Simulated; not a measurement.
## Molecular dynamics of HfHCl2OF (part 1 of 2)

HfHCl2OF, computed with RKS PBE/def2-SVP.

It belongs to a series of runs on one base structure; here: dynamics from the last frame of an earlier run. Figures and captions count atoms from 1; the log counts them from 0 in places.

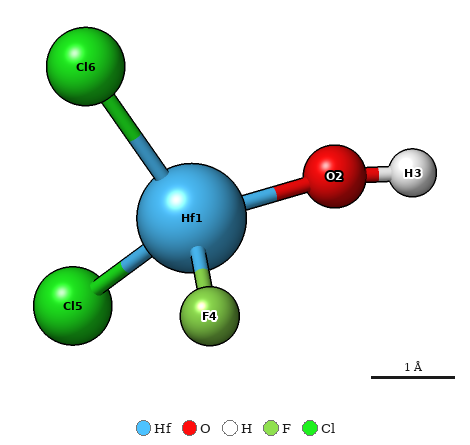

*The starting structure (ball-and-stick view, seen at a tilt; atoms are numbered from 1 in the order of the input). Sticks mark near contacts.*

Bond lengths as drawn: Cl–Hf 2.36 to 2.39 Å, F–Hf 1.91 Å, Hf–O 1.94 Å and H–O 0.97 Å.

Results in brief:

```tsv
quantity	value
outcome	finished
mean temperature over the second half	316 K
trajectory	100 steps, 50 fs
ensemble	nvt_nose_hoover
temperature in the input	500.0 K
time step	0.5 fs
potential energy (last step)	−31114.8393 eV
mean-field energy (last step)	−31114.8393 eV
largest force (length of the vector) (last step)	2.351 eV/Å
hardware	1 thread of Arm Neoverse V2, 24 GiB of memory available, shared host
wall time	5.7 min
peak memory	0.19 GiB
```

So short a trajectory is not equilibrated. The mean temperature stays far from the 500 K of the thermostat over the second half: the run isn't equilibrated.

Input file:
```yaml
crystal:
  periodic: [false, false, false]
  atoms:
    - { symbol: Hf, position_ang: [-0.130404, -0.026516, -0.01822] }
    - { symbol: O, position_ang: [-0.282305, -0.134908, 1.91011] }
    - { symbol: H, position_ang: [-0.122237, -0.10013, 2.869128] }
    - { symbol: F, position_ang: [1.718326, -0.004387, -0.509968] }
    - { symbol: Cl, position_ang: [-1.133303, 1.852503, -1.036018] }
    - { symbol: Cl, position_ang: [-1.117794, -1.877037, -1.159858] }
basis:
  gaussian: { orbitals: def2-SVP }
hamiltonian:
  xc: pbe
md:
  timestep: 0.5
  n_steps: 100
  ensemble: nvt_nose_hoover
  temperature: 500.0
  initial_velocities: maxwell_boltzmann
  seed: 103172
  nose_hoover: { tau: 100.0, chain_length: 1 }
```

Command:
```bash
dft run input.yaml --threads 1 --pin off --max-ram 2048MiB --backend cpu --events-out ev --progress --plain --runs-dir out
```

The program's output:
```
Engine: dft, aarch64-unknown-linux-gnu
Functional definition: PBE
  parameter kappa = 0.804
  parameter beta = 0.06672455060314922
  exchange = pbe_x(kappa = kappa, mu = beta*pi^2/3)
  correlation = pbe_c(beta = beta)
1053 factors; their error is unknown
mean field evaluation 1: about -31106.6878 eV, gradient 6.9e1 eV
mean field evaluation 2: about -30975.5472 eV, gradient 2.5e2 eV
mean field evaluation 4: about -31114.7455 eV, gradient 1.0e1 eV
mean field evaluation 8: about -31115.0283 eV, gradient 7.4e-2 eV
mean field evaluation 16: about -31114.9417 eV, gradient 5.4e-5 eV
mean field -31114.94173601 eV, -1143.4530183332 hartree, gradient 5.4e-5 eV, S^2 0.000000; 0 other end points of the search recorded, 0 dependent functions left out
the calculation of the forces begins
reference -31114.94180897 eV, -1143.4530210145 hartree; 32, 32 occupied and 69, 69 virtual orbitals, 1053 factors
md step     0: t =     0.00 fs  T =   500.0 K  F+E_penalty+E_count = -31114.94173601 eV  E_kin = 0.258520 eV  conserved = -31114.68321601 eV  (28 SCF iters)
these checks for a lower state are left out or cut short: starts, cluster_reference, orbital_swaps, neighbouring_geometries, increment
1053 factors; their error is unknown
mean field -31114.93731294 eV, -1143.4528557885 hartree, gradient 9.8e-6 eV, S^2 0.000000; 0 other end points of the search recorded, 0 dependent functions left out
the calculation of the forces begins
reference -31114.93738593 eV, -1143.4528584710 hartree; 32, 32 occupied and 69, 69 virtual orbitals, 1053 factors
md step     1: t =     0.50 fs  T =   491.4 K  F+E_penalty+E_count = -31114.93731294 eV  E_kin = 0.254065 eV  conserved = -31114.68324758 eV  (31 SCF iters)
[... from here on the SCF iterations and repeated set-up lines of each step are left out, up to the last step ...]
md step     2: t =     1.00 fs  T =   454.8 K  F+E_penalty+E_count = -31114.91782553 eV  E_kin = 0.235143 eV  conserved = -31114.68268307 eV  (31 SCF iters)
md step     3: t =     1.50 fs  T =   407.6 K  F+E_penalty+E_count = -31114.89251819 eV  E_kin = 0.210759 eV  conserved = -31114.68176080 eV  (31 SCF iters)
md step     4: t =     2.00 fs  T =   376.1 K  F+E_penalty+E_count = -31114.87560401 eV  E_kin = 0.194481 eV  conserved = -31114.68112781 eV  (31 SCF iters)
md step     5: t =     2.50 fs  T =   377.8 K  F+E_penalty+E_count = -31114.87661715 eV  E_kin = 0.195320 eV  conserved = -31114.68130665 eV  (31 SCF iters)
md step     6: t =     3.00 fs  T =   407.6 K  F+E_penalty+E_count = -31114.89288700 eV  E_kin = 0.210766 eV  conserved = -31114.68213871 eV  (31 SCF iters)
md step     7: t =     3.50 fs  T =   442.6 K  F+E_penalty+E_count = -31114.91179467 eV  E_kin = 0.228860 eV  conserved = -31114.68296303 eV  (31 SCF iters)
md step     8: t =     4.00 fs  T =   458.7 K  F+E_penalty+E_count = -31114.92039128 eV  E_kin = 0.237160 eV  conserved = -31114.68327190 eV  (31 SCF iters)
md step     9: t =     4.50 fs  T =   445.3 K  F+E_penalty+E_count = -31114.91320047 eV  E_kin = 0.230230 eV  conserved = -31114.68302496 eV  (32 SCF iters)
md step    10: t =     5.00 fs  T =   407.9 K  F+E_penalty+E_count = -31114.89331298 eV  E_kin = 0.210904 eV  conserved = -31114.68247775 eV  (32 SCF iters)
md step    11: t =     5.50 fs  T =   361.6 K  F+E_penalty+E_count = -31114.86880221 eV  E_kin = 0.186972 eV  conserved = -31114.68191360 eV  (32 SCF iters)
md step    12: t =     6.00 fs  T =   322.8 K  F+E_penalty+E_count = -31114.84834711 eV  E_kin = 0.166926 eV  conserved = -31114.68152018 eV  (32 SCF iters)
md step    13: t =     6.50 fs  T =   303.4 K  F+E_penalty+E_count = -31114.83813404 eV  E_kin = 0.156863 eV  conserved = -31114.68138672 eV  (32 SCF iters)
md step    14: t =     7.00 fs  T =   307.3 K  F+E_penalty+E_count = -31114.84028517 eV  E_kin = 0.158884 eV  conserved = -31114.68153629 eV  (33 SCF iters)
md step    15: t =     7.50 fs  T =   330.0 K  F+E_penalty+E_count = -31114.85242828 eV  E_kin = 0.170646 eV  conserved = -31114.68194115 eV  (32 SCF iters)
md step    16: t =     8.00 fs  T =   359.5 K  F+E_penalty+E_count = -31114.86820654 eV  E_kin = 0.185888 eV  conserved = -31114.68250639 eV  (32 SCF iters)
md step    17: t =     8.50 fs  T =   379.3 K  F+E_penalty+E_count = -31114.87894321 eV  E_kin = 0.196126 eV  conserved = -31114.68303819 eV  (51 SCF iters)
md step    18: t =     9.00 fs  T =   374.9 K  F+E_penalty+E_count = -31114.87682818 eV  E_kin = 0.193834 eV  conserved = -31114.68325198 eV  (32 SCF iters)
md step    19: t =     9.50 fs  T =   341.7 K  F+E_penalty+E_count = -31114.85929564 eV  E_kin = 0.176685 eV  conserved = -31114.68290480 eV  (32 SCF iters)
md step    20: t =    10.00 fs  T =   291.4 K  F+E_penalty+E_count = -31114.83240472 eV  E_kin = 0.150671 eV  conserved = -31114.68206294 eV  (32 SCF iters)
md step    21: t =    10.50 fs  T =   248.5 K  F+E_penalty+E_count = -31114.80936139 eV  E_kin = 0.128472 eV  conserved = -31114.68125184 eV  (32 SCF iters)
md step    22: t =    11.00 fs  T =   235.5 K  F+E_penalty+E_count = -31114.80247857 eV  E_kin = 0.121760 eV  conserved = -31114.68111389 eV  (32 SCF iters)
md step    23: t =    11.50 fs  T =   256.3 K  F+E_penalty+E_count = -31114.81383133 eV  E_kin = 0.132497 eV  conserved = -31114.68176594 eV  (32 SCF iters)
md step    24: t =    12.00 fs  T =   292.8 K  F+E_penalty+E_count = -31114.83358032 eV  E_kin = 0.151387 eV  conserved = -31114.68266937 eV  (32 SCF iters)
md step    25: t =    12.50 fs  T =   319.3 K  F+E_penalty+E_count = -31114.84773754 eV  E_kin = 0.165067 eV  conserved = -31114.68319882 eV  (32 SCF iters)
md step    26: t =    13.00 fs  T =   319.1 K  F+E_penalty+E_count = -31114.84753116 eV  E_kin = 0.164975 eV  conserved = -31114.68314237 eV  (32 SCF iters)
md step    27: t =    13.50 fs  T =   292.0 K  F+E_penalty+E_count = -31114.83303270 eV  E_kin = 0.151000 eV  conserved = -31114.68267691 eV  (32 SCF iters)
md step    28: t =    14.00 fs  T =   250.4 K  F+E_penalty+E_count = -31114.81088536 eV  E_kin = 0.129489 eV  conserved = -31114.68209563 eV  (32 SCF iters)
md step    29: t =    14.50 fs  T =   210.9 K  F+E_penalty+E_count = -31114.78990496 eV  E_kin = 0.109028 eV  conserved = -31114.68162569 eV  (32 SCF iters)
md step    30: t =    15.00 fs  T =   187.3 K  F+E_penalty+E_count = -31114.77742354 eV  E_kin = 0.096828 eV  conserved = -31114.68138967 eV  (32 SCF iters)
md step    31: t =    15.50 fs  T =   186.8 K  F+E_penalty+E_count = -31114.77717870 eV  E_kin = 0.096585 eV  conserved = -31114.68143330 eV  (33 SCF iters)
md step    32: t =    16.00 fs  T =   208.2 K  F+E_penalty+E_count = -31114.78847993 eV  E_kin = 0.107622 eV  conserved = -31114.68174967 eV  (33 SCF iters)
md step    33: t =    16.50 fs  T =   241.8 K  F+E_penalty+E_count = -31114.80633722 eV  E_kin = 0.125017 eV  conserved = -31114.68227427 eV  (32 SCF iters)
md step    34: t =    17.00 fs  T =   272.3 K  F+E_penalty+E_count = -31114.82262229 eV  E_kin = 0.140797 eV  conserved = -31114.68285427 eV  (32 SCF iters)
md step    35: t =    17.50 fs  T =   283.4 K  F+E_penalty+E_count = -31114.82864913 eV  E_kin = 0.146531 eV  conserved = -31114.68323073 eV  (32 SCF iters)
md step    36: t =    18.00 fs  T =   265.6 K  F+E_penalty+E_count = -31114.81926100 eV  E_kin = 0.137344 eV  conserved = -31114.68311509 eV  (32 SCF iters)
md step    37: t =    18.50 fs  T =   224.2 K  F+E_penalty+E_count = -31114.79704681 eV  E_kin = 0.115905 eV  conserved = -31114.68241984 eV  (32 SCF iters)
md step    38: t =    19.00 fs  T =   179.9 K  F+E_penalty+E_count = -31114.77319407 eV  E_kin = 0.093034 eV  conserved = -31114.68150687 eV  (32 SCF iters)
md step    39: t =    19.50 fs  T =   158.7 K  F+E_penalty+E_count = -31114.76170663 eV  E_kin = 0.082056 eV  conserved = -31114.68105748 eV  (32 SCF iters)
md step    40: t =    20.00 fs  T =   172.8 K  F+E_penalty+E_count = -31114.76935334 eV  E_kin = 0.089368 eV  conserved = -31114.68145389 eV  (31 SCF iters)
md step    41: t =    20.50 fs  T =   211.5 K  F+E_penalty+E_count = -31114.79017548 eV  E_kin = 0.109359 eV  conserved = -31114.68236017 eV  (31 SCF iters)
md step    42: t =    21.00 fs  T =   249.2 K  F+E_penalty+E_count = -31114.81029712 eV  E_kin = 0.128843 eV  conserved = -31114.68309135 eV  (32 SCF iters)
md step    43: t =    21.50 fs  T =   264.0 K  F+E_penalty+E_count = -31114.81799705 eV  E_kin = 0.136492 eV  conserved = -31114.68324948 eV  (32 SCF iters)
md step    44: t =    22.00 fs  T =   249.4 K  F+E_penalty+E_count = -31114.81000890 eV  E_kin = 0.128968 eV  conserved = -31114.68289584 eV  (32 SCF iters)
md step    45: t =    22.50 fs  T =   214.2 K  F+E_penalty+E_count = -31114.79108739 eV  E_kin = 0.110730 eV  conserved = -31114.68231536 eV  (31 SCF iters)
md step    46: t =    23.00 fs  T =   174.4 K  F+E_penalty+E_count = -31114.76988270 eV  E_kin = 0.090154 eV  conserved = -31114.68177564 eV  (31 SCF iters)
md step    47: t =    23.50 fs  T =   145.9 K  F+E_penalty+E_count = -31114.75473874 eV  E_kin = 0.075422 eV  conserved = -31114.68143944 eV  (33 SCF iters)
md step    48: t =    24.00 fs  T =   138.8 K  F+E_penalty+E_count = -31114.75095579 eV  E_kin = 0.071770 eV  conserved = -31114.68137883 eV  (32 SCF iters)
md step    49: t =    24.50 fs  T =   155.0 K  F+E_penalty+E_count = -31114.75950152 eV  E_kin = 0.080164 eV  conserved = -31114.68160569 eV  (51 SCF iters)
md step    50: t =    25.00 fs  T =   187.7 K  F+E_penalty+E_count = -31114.77679214 eV  E_kin = 0.097074 eV  conserved = -31114.68207772 eV  (32 SCF iters)
md step    51: t =    25.50 fs  T =   222.9 K  F+E_penalty+E_count = -31114.79546675 eV  E_kin = 0.115265 eV  conserved = -31114.68267350 eV  (31 SCF iters)
md step    52: t =    26.00 fs  T =   243.6 K  F+E_penalty+E_count = -31114.80648565 eV  E_kin = 0.125926 eV  conserved = -31114.68316140 eV  (31 SCF iters)
md step    53: t =    26.50 fs  T =   236.7 K  F+E_penalty+E_count = -31114.80286946 eV  E_kin = 0.122375 eV  conserved = -31114.68323473 eV  (31 SCF iters)
md step    54: t =    27.00 fs  T =   202.1 K  F+E_penalty+E_count = -31114.78431576 eV  E_kin = 0.104485 eV  conserved = -31114.68269900 eV  (31 SCF iters)
md step    55: t =    27.50 fs  T =   156.6 K  F+E_penalty+E_count = -31114.75973704 eV  E_kin = 0.080953 eV  conserved = -31114.68176119 eV  (31 SCF iters)
md step    56: t =    28.00 fs  T =   127.0 K  F+E_penalty+E_count = -31114.74367817 eV  E_kin = 0.065671 eV  conserved = -31114.68107177 eV  (31 SCF iters)
md step    57: t =    28.50 fs  T =   132.5 K  F+E_penalty+E_count = -31114.74656255 eV  E_kin = 0.068506 eV  conserved = -31114.68120430 eV  (31 SCF iters)
md step    58: t =    29.00 fs  T =   169.5 K  F+E_penalty+E_count = -31114.76641107 eV  E_kin = 0.087615 eV  conserved = -31114.68204366 eV  (31 SCF iters)
md step    59: t =    29.50 fs  T =   214.6 K  F+E_penalty+E_count = -31114.79047684 eV  E_kin = 0.110940 eV  conserved = -31114.68291433 eV  (31 SCF iters)
md step    60: t =    30.00 fs  T =   242.4 K  F+E_penalty+E_count = -31114.80505988 eV  E_kin = 0.125331 eV  conserved = -31114.68326372 eV  (31 SCF iters)
md step    61: t =    30.50 fs  T =   241.1 K  F+E_penalty+E_count = -31114.80397105 eV  E_kin = 0.124649 eV  conserved = -31114.68302665 eV  (31 SCF iters)
md step    62: t =    31.00 fs  T =   215.6 K  F+E_penalty+E_count = -31114.79004264 eV  E_kin = 0.111449 eV  conserved = -31114.68246286 eV  (31 SCF iters)
md step    63: t =    31.50 fs  T =   181.2 K  F+E_penalty+E_count = -31114.77152502 eV  E_kin = 0.093667 eV  conserved = -31114.68187149 eV  (31 SCF iters)
md step    64: t =    32.00 fs  T =   155.0 K  F+E_penalty+E_count = -31114.75747809 eV  E_kin = 0.080163 eV  conserved = -31114.68145461 eV  (31 SCF iters)
md step    65: t =    32.50 fs  T =   149.7 K  F+E_penalty+E_count = -31114.75444415 eV  E_kin = 0.077391 eV  conserved = -31114.68130968 eV  (31 SCF iters)
md step    66: t =    33.00 fs  T =   169.5 K  F+E_penalty+E_count = -31114.76472862 eV  E_kin = 0.087647 eV  conserved = -31114.68146370 eV  (31 SCF iters)
md step    67: t =    33.50 fs  T =   209.9 K  F+E_penalty+E_count = -31114.78589636 eV  E_kin = 0.108541 eV  conserved = -31114.68188909 eV  (31 SCF iters)
md step    68: t =    34.00 fs  T =   258.2 K  F+E_penalty+E_count = -31114.81127641 eV  E_kin = 0.133515 eV  conserved = -31114.68248586 eV  (31 SCF iters)
md step    69: t =    34.50 fs  T =   297.1 K  F+E_penalty+E_count = -31114.83171426 eV  E_kin = 0.153623 eV  conserved = -31114.68304625 eV  (31 SCF iters)
md step    70: t =    35.00 fs  T =   311.2 K  F+E_penalty+E_count = -31114.83898180 eV  E_kin = 0.160928 eV  conserved = -31114.68326458 eV  (31 SCF iters)
md step    71: t =    35.50 fs  T =   296.0 K  F+E_penalty+E_count = -31114.83048163 eV  E_kin = 0.153068 eV  conserved = -31114.68288225 eV  (31 SCF iters)
md step    72: t =    36.00 fs  T =   264.1 K  F+E_penalty+E_count = -31114.81283160 eV  E_kin = 0.136557 eV  conserved = -31114.68198373 eV  (31 SCF iters)
md step    73: t =    36.50 fs  T =   241.5 K  F+E_penalty+E_count = -31114.80008045 eV  E_kin = 0.124859 eV  conserved = -31114.68115106 eV  (31 SCF iters)
md step    74: t =    37.00 fs  T =   251.3 K  F+E_penalty+E_count = -31114.80483990 eV  E_kin = 0.129922 eV  conserved = -31114.68106588 eV  (31 SCF iters)
md step    75: t =    37.50 fs  T =   295.9 K  F+E_penalty+E_count = -31114.82839254 eV  E_kin = 0.152978 eV  conserved = -31114.68180828 eV  (31 SCF iters)
md step    76: t =    38.00 fs  T =   354.8 K  F+E_penalty+E_count = -31114.85953137 eV  E_kin = 0.183456 eV  conserved = -31114.68276450 eV  (31 SCF iters)
md step    77: t =    38.50 fs  T =   400.7 K  F+E_penalty+E_count = -31114.88339970 eV  E_kin = 0.207156 eV  conserved = -31114.68327936 eV  (31 SCF iters)
md step    78: t =    39.00 fs  T =   417.0 K  F+E_penalty+E_count = -31114.89134313 eV  E_kin = 0.215587 eV  conserved = -31114.68316793 eV  (31 SCF iters)
md step    79: t =    39.50 fs  T =   404.9 K  F+E_penalty+E_count = -31114.88419423 eV  E_kin = 0.209338 eV  conserved = -31114.68264826 eV  (31 SCF iters)
md step    80: t =    40.00 fs  T =   378.2 K  F+E_penalty+E_count = -31114.86940414 eV  E_kin = 0.195524 eV  conserved = -31114.68203655 eV  (31 SCF iters)
md step    81: t =    40.50 fs  T =   354.3 K  F+E_penalty+E_count = -31114.85626684 eV  E_kin = 0.183202 eV  conserved = -31114.68156502 eV  (31 SCF iters)
md step    82: t =    41.00 fs  T =   347.4 K  F+E_penalty+E_count = -31114.85215429 eV  E_kin = 0.179633 eV  conserved = -31114.68135228 eV  (49 SCF iters)
md step    83: t =    41.50 fs  T =   363.9 K  F+E_penalty+E_count = -31114.86044478 eV  E_kin = 0.188177 eV  conserved = -31114.68143812 eV  (31 SCF iters)
md step    84: t =    42.00 fs  T =   401.3 K  F+E_penalty+E_count = -31114.87978166 eV  E_kin = 0.207512 eV  conserved = -31114.68180703 eV  (30 SCF iters)
md step    85: t =    42.50 fs  T =   448.5 K  F+E_penalty+E_count = -31114.90434519 eV  E_kin = 0.231912 eV  conserved = -31114.68237970 eV  (31 SCF iters)
md step    86: t =    43.00 fs  T =   488.7 K  F+E_penalty+E_count = -31114.92526060 eV  E_kin = 0.252682 eV  conserved = -31114.68297829 eV  (31 SCF iters)
md step    87: t =    43.50 fs  T =   505.1 K  F+E_penalty+E_count = -31114.93357153 eV  E_kin = 0.261138 eV  conserved = -31114.68331444 eV  (31 SCF iters)
md step    88: t =    44.00 fs  T =   489.4 K  F+E_penalty+E_count = -31114.92475210 eV  E_kin = 0.253021 eV  conserved = -31114.68309253 eV  (31 SCF iters)
md step    89: t =    44.50 fs  T =   449.7 K  F+E_penalty+E_count = -31114.90296368 eV  E_kin = 0.232501 eV  conserved = -31114.68227954 eV  (31 SCF iters)
md step    90: t =    45.00 fs  T =   409.9 K  F+E_penalty+E_count = -31114.88104547 eV  E_kin = 0.211936 eV  conserved = -31114.68134347 eV  (31 SCF iters)
md step    91: t =    45.50 fs  T =   396.2 K  F+E_penalty+E_count = -31114.87322383 eV  E_kin = 0.204837 eV  conserved = -31114.68101350 eV  (30 SCF iters)
md step    92: t =    46.00 fs  T =   417.6 K  F+E_penalty+E_count = -31114.88444965 eV  E_kin = 0.215901 eV  conserved = -31114.68157497 eV  (31 SCF iters)
md step    93: t =    46.50 fs  T =   458.8 K  F+E_penalty+E_count = -31114.90630166 eV  E_kin = 0.237211 eV  conserved = -31114.68254750 eV  (31 SCF iters)
md step    94: t =    47.00 fs  T =   492.3 K  F+E_penalty+E_count = -31114.92385062 eV  E_kin = 0.254564 eV  conserved = -31114.68321322 eV  (31 SCF iters)
md step    95: t =    47.50 fs  T =   497.9 K  F+E_penalty+E_count = -31114.92628059 eV  E_kin = 0.257447 eV  conserved = -31114.68324951 eV  (31 SCF iters)
md step    96: t =    48.00 fs  T =   472.4 K  F+E_penalty+E_count = -31114.91215706 eV  E_kin = 0.244254 eV  conserved = -31114.68279816 eV  (31 SCF iters)
md step    97: t =    48.50 fs  T =   427.3 K  F+E_penalty+E_count = -31114.88778538 eV  E_kin = 0.220950 eV  conserved = -31114.68217492 eV  (31 SCF iters)
md step    98: t =    49.00 fs  T =   380.3 K  F+E_penalty+E_count = -31114.86255361 eV  E_kin = 0.196654 eV  conserved = -31114.68164081 eV  (31 SCF iters)
md step    99: t =    49.50 fs  T =   347.2 K  F+E_penalty+E_count = -31114.84477549 eV  E_kin = 0.179539 eV  conserved = -31114.68134103 eV  (31 SCF iters)
these checks for a lower state are left out or cut short: starts, cluster_reference, orbital_swaps, neighbouring_geometries, increment
1053 factors; their error is unknown
mean field -31114.83920343 eV, -1143.4492503304 hartree, gradient 1.0e-5 eV, S^2 0.000000; 0 other end points of the search recorded, 0 dependent functions left out
the calculation of the forces begins
reference -31114.83927585 eV, -1143.4492529919 hartree; 32, 32 occupied and 69, 69 virtual orbitals, 1053 factors
1053 factors; their error is unknown
mean field evaluation 800: about -31114.8392 eV, gradient 1.0e-5 eV
mean field -31114.83920343 eV, -1143.4492503304 hartree, gradient 1.0e-5 eV, S^2 0.000000; 1 other end points of the search recorded, 0 dependent functions left out
the calculation of the forces begins
reference -31114.83927585 eV, -1143.4492529919 hartree; 32, 32 occupied and 69, 69 virtual orbitals, 1053 factors
md step   100: t =    50.00 fs  T =   337.1 K  F+E_penalty+E_count = -31114.83920343 eV  E_kin = 0.174320 eV  conserved = -31114.68133263 eV  (49 SCF iters)
```
